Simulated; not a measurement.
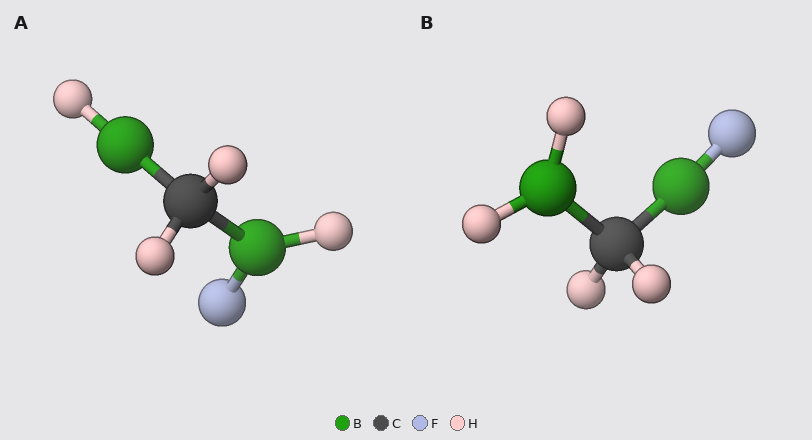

2 stationary structures of one formula. Charge +1, singlet. Geometries: PBE0-D4/def2-TZVP. Electronic energies: RHF-CCSD(T) (frozen core)/def2-TZVPP, without zero-point energy. No frequency run is at hand to confirm each as a minimum. Each is one conformer, not always the lowest.

### Rank them by energy, lowest first.

B is lowest (C1); A lies 0.118 eV above it (C1).

Give E(B) − E(A) in eV at these levels too: RHF-CCSD(T) (frozen core)/def2-TZVPP; PBE-D4/def2-TZVPP; B3LYP-D4/def2-TZVPP; r2SCAN-D4/def2-TZVPP; PBE0-D4/def2-TZVP; PBE0-D4/def2-TZVPP; ωB97M-V/def2-TZVPP.

```csv
level,E(B) − E(A) (eV)
RHF-CCSD(T) (frozen core)/def2-TZVPP,−0.118
PBE-D4/def2-TZVPP,−0.108
B3LYP-D4/def2-TZVPP,−0.094
r2SCAN-D4/def2-TZVPP,−0.113
PBE0-D4/def2-TZVP,−0.119
PBE0-D4/def2-TZVPP,−0.119
ωB97M-V/def2-TZVPP,−0.113
```

Timing: 14 timed runs behind this (inputs of 8 atoms) took 1.8 to 45 s of wall time each (median 3.8 s), on 2 threads of Arm Neoverse V1. The hosts were shared, and the program was a development build.
